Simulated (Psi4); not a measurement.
# CuHO: geometry relaxation (part 1 of 4)

The run: geometry relaxation of CuHO, SMILES [OH][Cu]. Method and program: PBE/def2-SVP, RKS, dispersion D4 (Psi4 1.11).

The geometry comes from this level: GFN2-xTB, rattled.

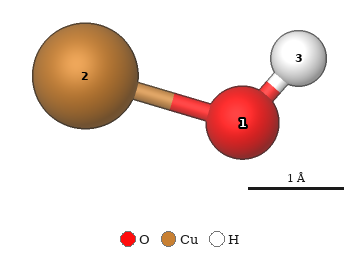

Fig. 1: The starting structure (ball-and-stick view, seen on its broad side; atoms are numbered from 1 in the order of the input). Sticks mark near contacts. Bond lengths as drawn: Cu–O 1.73 Å and H–O 0.90 Å.

### Input file (input.in)
```
memory 3300 mb

molecule {
  O     -0.365979    -0.399266    -0.212895
  Cu     1.101272    -0.025049     0.618730
  H     -0.864575     0.314289    -0.432256
  symmetry c1
}

set {
  basis                   def2-SVP
  reference               rks
  scf_type                df
  geom_maxiter            60
  max_force_g_convergence 0.0005
}

optimize('pbe-d4')
print_variables()
```

Hardware: 2 threads of Intel Xeon @ 2.50GHz (Skylake/Cascade Lake), 189 GiB of memory available, shared host.

Launch command:
```bash
psi4 input.in input.out -n 2
```

### Log
```
Psi4 1.11 release

gradient() will perform analytic gradient computation.

   => Loading Basis Set <=

    Name: DEF2-SVP
    Role: ORBITAL
    Keyword: BASIS

   => PBE-D4(BJ,EEQ)ATM: Empirical Dispersion <=

        a1 =       0.385750
        a2 =       4.806885
       alp =      16.000000
        s6 =       1.000000
        s8 =       0.959481
        s9 =       1.000000
        ga =       3.000000
        gc =       2.000000
        wf =       6.000000

         ---------------------------------------------------------
                                   SCF
                              RKS Reference
                        2 Threads,   3147 MiB Core
         ---------------------------------------------------------

  ==> Geometry <==

    Molecular point group: c1
    Full point group: Cs

    Geometry (in Angstrom), charge = 0, multiplicity = 1:

       Center              X                  Y                   Z               Mass
    ------------   -----------------  -----------------  -----------------  -----------------
         O           -1.320806404259    -0.304272646362    -0.000000000000    15.994914619570
         CU           0.365555385290     0.070757906342     0.000000000000    62.929597720000
         H           -1.863485838849     0.410833631638     0.000000000000     1.007825032230

  Running in c1 symmetry.

  Rotational constants: A =     27.52577  B =      0.40950  C =      0.40350 [cm^-1]
  Rotational constants: A = 825201.94924  B =  12276.53326  C =  12096.57250 [MHz]
  Nuclear repulsion =   82.586726506771114

  Charge       = 0
  Multiplicity = 1
  Electrons    = 38
  Nalpha       = 19
  Nbeta        = 19

  ==> Algorithm <==

  SCF Algorithm Type is DF.
  DIIS enabled.
  MOM disabled.
  Fractional occupation disabled.
  Guess Type is SAD.
  Energy threshold   = 1.00e-08
  Density threshold  = 1.00e-08
  Integral threshold = 1.00e-12

  ==> Primary Basis <==

  Basis Set: DEF2-SVP
    Blend: DEF2-SVP
    Number of shells: 20
    Number of basis functions: 50
    Number of Cartesian functions: 56
    Spherical Harmonics?: true
    Max angular momentum: 3

  ==> DFT Potential <==

   => LibXC <=

    Version 7.1.2

   => Composite Functional: PBE-D4BJEEQATM <=

    PBE GGA Exchange-Correlation Functional

    Deriv               =              1
    GGA                 =           TRUE
    Meta                =          FALSE

    Exchange Hybrid     =          FALSE
    MP2 Hybrid          =          FALSE

   => Exchange Functionals <=

    1.0000     XC_GGA_X_PBE

   => Correlation Functionals <=

    1.0000     XC_GGA_C_PBE

   => LibXC Density Thresholds  <==

    XC_GGA_C_PBE:  1.00E-12
    XC_GGA_X_PBE:  1.00E-15

   => Molecular Quadrature <=

    Radial Scheme          =       TREUTLER
    Pruning Scheme         =           NONE
    Nuclear Scheme         =       TREUTLER

    Blocking Scheme        =         OCTREE
    BS radius alpha        =              1
    Pruning alpha          =              1
    Radial Points          =             75
    Spherical Points       =            302
    Total Points           =          65933
    Total Blocks           =            564
    Max Points             =            256
    Max Functions          =             50
    Weights Tolerance      =       1.00E-15

   => Loading Basis Set <=

    Name: (DEF2-SVP AUX)
    Role: JKFIT
    Keyword: DF_BASIS_SCF

  ==> Integral Setup <==

  DFHelper Memory: AOs need 0.008 GiB; user supplied 2.229 GiB.
  SCF_SUBTYPE=INCORE selected. In-core MEM_DF algorithm will be used.
  Using in-core AOs.

  ==> MemDFJK: Density-Fitted J/K Matrices <==

    J tasked:                   Yes
    K tasked:                    No
    wK tasked:                   No
    Memory [MiB]:              2282
    Algorithm:                 Core
    Schwarz Cutoff:           1E-12
    Mask sparsity (%):       0.4000
    Fitting Condition:        1E-10

   => Auxiliary Basis Set <=

  Basis Set: (DEF2-SVP AUX)
    Blend: DEF2-UNIVERSAL-JKFIT
    Number of shells: 89
    Number of basis functions: 359
    Number of Cartesian functions: 490
    Spherical Harmonics?: true
    Max angular momentum: 6

  Cached 100.0% of DFT collocation blocks in 0.076 [GiB].

  Minimum eigenvalue in the overlap matrix is 2.7593566993E-02.
  Reciprocal condition number of the overlap matrix is 7.3895228062E-03.
    Using symmetric orthogonalization.

  ==> Pre-Iterations <==

  SCF Guess: Superposition of Atomic Densities via on-the-fly atomic UHF (no occupation information).

   -------------------------
    Irrep   Nso     Nmo
   -------------------------
     A         50      50
   -------------------------
    Total      50      50
   -------------------------

  ==> Iterations <==

                           Total Energy        Delta E     RMS |[F,P]|

   @DF-RKS iter SAD: -1713.15353064576061   -1.71315e+03   0.00000e+00
   @DF-RKS iter   1: -1713.47442387319461   -3.20893e-01   4.29056e-02 DIIS/ADIIS
   @DF-RKS iter   2: -1687.77050493046636    2.57039e+01   5.51525e-02 DIIS/ADIIS
   @DF-RKS iter   3: -1711.91265377227410   -2.41421e+01   5.07258e-02 DIIS/ADIIS
   @DF-RKS iter   4: -1714.91925271156947   -3.00660e+00   2.88072e-02 DIIS/ADIIS
   @DF-RKS iter   5: -1715.25236397725780   -3.33111e-01   2.23465e-02 DIIS/ADIIS
   @DF-RKS iter   6: -1715.56725402016150   -3.14890e-01   1.19416e-02 DIIS/ADIIS
   @DF-RKS iter   7: -1715.66286000440732   -9.56060e-02   3.76719e-03 DIIS/ADIIS
   @DF-RKS iter   8: -1715.67251277224386   -9.65277e-03   3.18391e-03 DIIS/ADIIS
   @DF-RKS iter   9: -1715.68177662891912   -9.26386e-03   3.99205e-04 DIIS/ADIIS
   @DF-RKS iter  10: -1715.68197201678481   -1.95388e-04   4.35000e-05 DIIS
   @DF-RKS iter  11: -1715.68197372501663   -1.70823e-06   1.19006e-05 DIIS
   @DF-RKS iter  12: -1715.68197381925665   -9.42400e-08   6.70699e-06 DIIS
   @DF-RKS iter  13: -1715.68197385934354   -4.00869e-08   4.01814e-07 DIIS
   @DF-RKS iter  14: -1715.68197385952817   -1.84627e-10   5.14856e-08 DIIS
   @DF-RKS iter  15: -1715.68197385953181   -3.63798e-12   8.06942e-09 DIIS
  Energy and wave function converged.

  ==> Post-Iterations <==

   Electrons on quadrature grid:
      Ntotal   =   38.0000030673 ; deviation = 3.067e-06

    Orbital Energies [Eh]
    ---------------------

    Doubly Occupied:

       1A   -321.524560     2A    -38.303850     3A    -33.612463
       4A    -33.607055     5A    -33.606402     6A    -18.698272
       7A     -4.099287     8A     -2.646886     9A     -2.629606
      10A     -2.627948    11A     -0.830094    12A     -0.385956
      13A     -0.265480    14A     -0.242012    15A     -0.194808
      16A     -0.192772    17A     -0.192376    18A     -0.178186
      19A     -0.162616

    Virtual:

      20A     -0.108893    21A      0.057120    22A      0.077781
      23A      0.088840    24A      0.114251    25A      0.264553
      26A      0.657329    27A      0.887311    28A      0.899276
      29A      0.970078    30A      0.989907    31A      1.001720
      32A      1.085015    33A      1.170069    34A      1.241156
      35A      1.380279    36A      1.477953    37A      1.570655
      38A      2.332881    39A      2.674059    40A      2.727489
      41A      2.998911    42A      3.040011    43A      3.733167
      44A      5.660529    45A      5.662079    46A      5.663296
      47A      5.664927    48A      5.673519    49A      5.673521
      50A      5.700090

    Final Occupation by Irrep:
              A
    DOCC [    19 ]
    NA   [    19 ]
    NB   [    19 ]

  @DF-RKS Final Energy: -1715.68197385953181

   => Energetics <=

    Nuclear Repulsion Energy =             82.5867265067711145
    One-Electron Energy =               -2555.3116320537969841
    Two-Electron Energy =                 832.8682110000147532
    DFT Exchange-Correlation Energy =     -75.8243184904836482
    Empirical Dispersion Energy =          -0.0009608220367663
    VV10 Nonlocal Energy =                  0.0000000000000000
    Total Energy =                      -1715.6819738595318086

Computation Completed

Properties will be evaluated at   0.000000,   0.000000,   0.000000 [a0]

Properties computed using the SCF density matrix

 Multipole Moments:

 ------------------------------------------------------------------------------------
     Multipole            Electronic (a.u.)      Nuclear  (a.u.)        Total (a.u.)
 ------------------------------------------------------------------------------------

 L = 1.  Multiply by 2.5417464519 to convert [e a0] to [Debye]
 Dipole X            :          4.4561501           -3.4559895            1.0001606
 Dipole Y            :          0.5574431            0.0541062            0.6115492
 Dipole Z            :          0.0000000            0.0000000            0.0000000
 Magnitude           :                                                    1.1723112

 ------------------------------------------------------------------------------------

	total time  =          6 seconds =       0.10 minutes

         ------------------------------------------------------------
                                   SCF GRAD
         ------------------------------------------------------------

  ==> Geometry <==

    Molecular point group: c1
    Full point group: Cs

    Geometry (in Angstrom), charge = 0, multiplicity = 1:

       Center              X                  Y                   Z               Mass
    ------------   -----------------  -----------------  -----------------  -----------------
         O           -1.320806404259    -0.304272646362    -0.000000000000    15.994914619570
         CU           0.365555385290     0.070757906342     0.000000000000    62.929597720000
         H           -1.863485838849     0.410833631638     0.000000000000     1.007825032230

  Nuclear repulsion =   82.586726506771114

  ==> Basis Set <==

  Basis Set: DEF2-SVP
    Blend: DEF2-SVP
    Number of shells: 20
    Number of basis functions: 50
    Number of Cartesian functions: 56
    Spherical Harmonics?: true
    Max angular momentum: 3

  ==> DFJKGrad: Density-Fitted SCF Gradients <==

    Gradient:                    1
    J tasked:                  Yes
    K tasked:                   No
    wK tasked:                  No
    Integrals threads:           2
    Memory [MiB]:             2360
    Schwarz Cutoff:          1E-12
    Fitting Condition:       1E-10

   => Auxiliary Basis Set <=

  Basis Set: (DEF2-SVP AUX)
    Blend: DEF2-UNIVERSAL-JKFIT
    Number of shells: 89
    Number of basis functions: 359
    Number of Cartesian functions: 490
    Spherical Harmonics?: true
    Max angular momentum: 6

   => Molecular Quadrature <=

    Radial Scheme          =       TREUTLER
    Pruning Scheme         =           NONE
    Nuclear Scheme         =       TREUTLER

    Blocking Scheme        =         OCTREE
    BS radius alpha        =              1
    Pruning alpha          =              1
    Radial Points          =             75
    Spherical Points       =            302
    Total Points           =          65933
    Total Blocks           =            564
    Max Points             =            256
    Max Functions          =             50
    Weights Tolerance      =       1.00E-15

  -Total Gradient:
     Atom            X                  Y                   Z
    ------   -----------------  -----------------  -----------------
       1       -0.040703981485     0.085874511406     0.000000000000
       2       -0.014241374717    -0.005673117889     0.000000000000
       3        0.054948555797    -0.080195984570     0.000000000000

	total time  =          1 seconds =       0.02 minutes

    			-----------------------------------------

    			 OPTKING 3.0: for geometry optimizations

    			        with contributions from

    			-----------------------------------------

	                            ===> Fragment 1 <==

	 Z (Atomic Numbers)          Masses                          Geom
	       8.000000            15.994915         -2.49596237 -0.57499197 -0.00000000
	      29.000000            62.929598          0.69079956  0.13371306  0.00000000
	       1.000000             1.007825         -3.52147787  0.77636305  0.00000000

	 - Coordinate -           - BOHR/RAD -       - ANG/DEG -
	 R(1,2)           =         3.264616           1.727560
	 R(1,3)           =         1.696420           0.897707
	 B(2,1,3)         =         2.001127         114.656128

	        --- Internal Coordinate Step in ANG or DEG, aJ/ANG or AJ/DEG ---
	-------------------------------------------------------------------------------
	           Coordinate      Previous         Force          Change          New
	           ----------      --------        ------          ------        ------
	               R(1,2)       1.72756        0.12469        0.02344       1.75100
	               R(1,3)       0.89771        0.79999        0.07062       0.96833
	             B(2,1,3)     114.65613       -0.00061       -2.63125     112.02488
	-------------------------------------------------------------------------------

	                                 ==> Convergence Check <==

	Measures of convergence in internal coordinates in au.

	Criteria marked as inactive (o), active & met (*), and active & unmet ( ).

	----------------------------------------------------------------------------------------------~
	   Step    Total Energy     Delta E     Max Force     RMS Force      Max Disp      RMS Disp   ~
	----------------------------------------------------------------------------------------------~
	  Convergence Criteria              o    5.00e-04 *             o             o             o~
	----------------------------------------------------------------------------------------------~
	     1   -1715.68197386   -1.72e+03 o    9.71e-02      5.69e-02 o    1.33e-01 o    8.54e-02 o  ~
	----------------------------------------------------------------------------------------------

Next Geometry in Ang
	Fragment 1 (Ang)

	    O  -1.3173711398  -0.3419247562  -0.0000000000
	   Cu   0.3829789267   0.0761812944   0.0000000000
	    H  -1.8843446447   0.4430623534   0.0000000000

    Structure for next step:
    Molecular point group: c1
    Full point group: Cs

    Geometry (in Angstrom), charge = 0, multiplicity = 1:

    O           -1.331512865444    -0.339066466959    -0.000000000000
    CU           0.368837201031     0.079039583654     0.000000000000
    H           -1.898486370408     0.445920642656     0.000000000000

gradient() will perform analytic gradient computation.

  ==> Geometry <==

    Molecular point group: c1
    Full point group: Cs

    Geometry (in Angstrom), charge = 0, multiplicity = 1:

       Center              X                  Y                   Z               Mass
    ------------   -----------------  -----------------  -----------------  -----------------
         O           -1.331512865444    -0.339066466959    -0.000000000000    15.994914619570
         CU           0.368837201031     0.079039583654     0.000000000000    62.929597720000
         H           -1.898486370408     0.445920642656     0.000000000000     1.007825032230

  Running in c1 symmetry.

  Rotational constants: A =     22.71101  B =      0.39908  C =      0.39219 [cm^-1]
  Rotational constants: A = 680858.83674  B =  11964.06752  C =  11757.46506 [MHz]
  Nuclear repulsion =   81.167051595047440

  Charge       = 0
  Multiplicity = 1
  Electrons    = 38
  Nalpha       = 19
  Nbeta        = 19

  ==> Algorithm <==

  SCF Algorithm Type is DF.
  DIIS enabled.
  MOM disabled.
  Fractional occupation disabled.
  Guess Type is READ.
  Energy threshold   = 1.00e-08
  Density threshold  = 1.00e-08
  Integral threshold = 1.00e-12

   => Molecular Quadrature <=

    Radial Scheme          =       TREUTLER
    Pruning Scheme         =           NONE
    Nuclear Scheme         =       TREUTLER

    Blocking Scheme        =         OCTREE
    BS radius alpha        =              1
    Pruning alpha          =              1
    Radial Points          =             75
    Spherical Points       =            302
    Total Points           =          65952
    Total Blocks           =            566
    Max Points             =            255
    Max Functions          =             50
    Weights Tolerance      =       1.00E-15

   => Loading Basis Set <=

    Name: DEF2-SVP
    Role: ORBITAL
    Keyword: BASIS

  Reading orbitals from file scr/input.default.21470.180.npy, no projection.

   => Auxiliary Basis Set <=

  Basis Set: (DEF2-SVP AUX)
    Blend: DEF2-UNIVERSAL-JKFIT
    Number of shells: 89
    Number of basis functions: 359
    Number of Cartesian functions: 490
    Spherical Harmonics?: true
    Max angular momentum: 6

  Cached 100.0% of DFT collocation blocks in 0.076 [GiB].

  Minimum eigenvalue in the overlap matrix is 2.9370843353E-02.
  Reciprocal condition number of the overlap matrix is 8.0236102852E-03.
    Using symmetric orthogonalization.

  ==> Pre-Iterations <==

  SCF Guess: Orbitals guess was supplied from a previous computation.

   -------------------------------------------------------
    Irrep   Nso     Nmo     Nalpha   Nbeta   Ndocc  Nsocc
   -------------------------------------------------------
     A         50      50      19      19      19       0
   -------------------------------------------------------
    Total      50      50      19      19      19       0
   -------------------------------------------------------

  ==> Iterations <==

                           Total Energy        Delta E     RMS |[F,P]|
```

Run time: the Psi4 run behind this (3 atoms in its input) took 23 s on 2 threads of Intel Xeon at 2.5 GHz (Skylake/Cascade Lake). The machine was shared with other jobs, which can slow a run.
